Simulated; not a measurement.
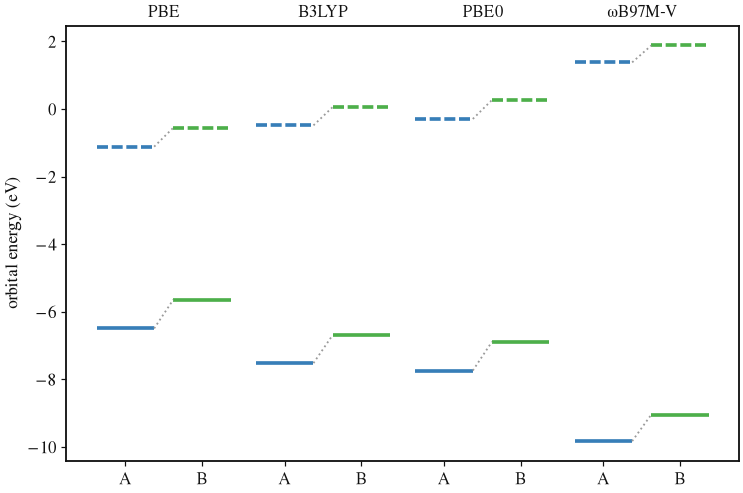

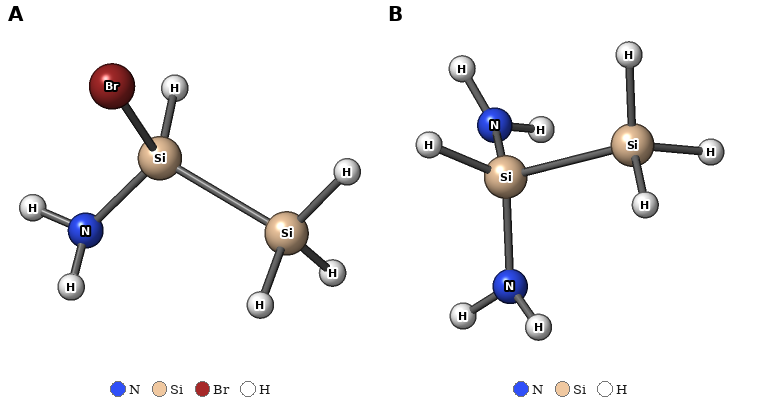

One change: A, Si₂NH₆Br (SMILES N[Si@H]([SiH3])Br), becomes B, Si₂N₂H₈ (SMILES N[SiH](N)[SiH3]). Br on Si is replaced by NH₂. HOMO (solid) and LUMO (dashed) computed in def2-TZVPP at PBE0-D4/def2-TZVP geometries, both minima by their frequencies, gas phase. Empty levels above zero depend strongly on the basis.

Question: What does the change do to HOMO and LUMO?

Answer: PBE: the HOMO rises by 0.85 eV, the LUMO rises by 0.56 eV, and the separation goes from 5.38 to 5.09 eV. B3LYP: the HOMO rises by 0.83 eV, the LUMO rises by 0.54 eV, and the separation goes from 7.04 to 6.75 eV. PBE0: the HOMO rises by 0.85 eV, the LUMO rises by 0.56 eV, and the separation goes from 7.45 to 7.15 eV. ωB97M-V: the HOMO rises by 0.79 eV, the LUMO rises by 0.50 eV, and the separation goes from 11.21 to 10.93 eV.

Question: Do the functionals agree on the effect?

Answer: They agree on the direction for both levels; the HOMO shift lies between 0.79 and 0.85 eV and the LUMO shift between 0.50 and 0.56 eV, while the separations themselves differ by up to 5.8 eV between functionals.
